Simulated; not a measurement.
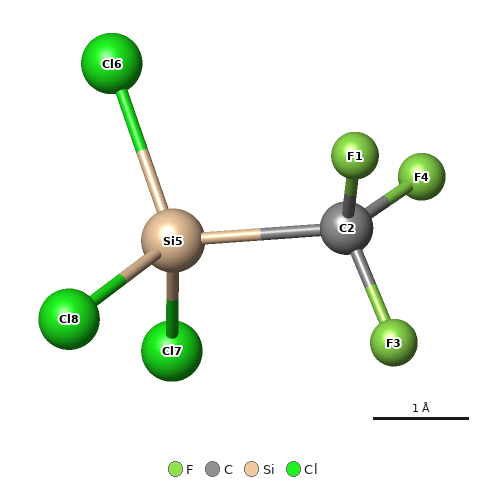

Fig. 1: The input geometry (ball-and-stick view, seen at an oblique angle; atoms are numbered from 1 in the order of the input).

**Single-point calculation of CCl3F3Si (charge −1)**

System: CCl3F3Si, charge −1, multiplicity 2.
Method: UKS wB97M-V/cc-pVTZ-DK.

The geometry comes from this level: PBE0-D4/def2-TZVP.

Input:
```yaml
crystal:
  periodic: [false, false, false]
  atoms:
    - {symbol: F, position_ang: [0.597957, -0.947807, 1.600338]}
    - {symbol: C, position_ang: [0.748178, -0.630522, 0.308008]}
    - {symbol: F, position_ang: [0.750674, -1.772634, -0.391341]}
    - {symbol: F, position_ang: [1.955023, -0.067319, 0.167316]}
    - {symbol: Si, position_ang: [-0.652932, 0.555093, -0.290881]}
    - {symbol: Cl, position_ang: [-0.565695, 2.231920, 0.827832]}
    - {symbol: Cl, position_ang: [-0.324929, 0.966616, -2.238681]}
    - {symbol: Cl, position_ang: [-2.416177, -0.392548, -0.038292]}
basis:
  gaussian: {orbitals: cc-pVTZ-DK}
total_charge: -1
magnetization: {spin_polarized: true, initial_magnetization: 1}
hamiltonian: {xc: {name: wB97M-V}, dispersion: d4}
accuracy: high
scf: {lower_state_search: full}
output: {forces: true}
```

Machine: 4 threads of Arm Neoverse V1, 23 GiB of memory available, shared host.

Launched with:
```bash
dft run in.yaml --threads 4 --pin off --events-out ev --progress --plain --max-ram 11315MiB
```

Log:
```
Error: invalid value for `hamiltonian.dispersion`: no damping is tabulated for this functional; type it, or the functional that lends it
```

What the run reported:

- outcome: refused by the program

What went wrong:

A setting was made wrong on purpose: damping. The program refused the input: “invalid value for `hamiltonian.dispersion`: no damping is tabulated for this functional; type it, or the functional that lends it”

The run behind this (8 atoms in its input) lasted 0.05 s of wall time on 4 threads of Intel Xeon 6975P-C. The machine was shared with other jobs. The program was a development build.
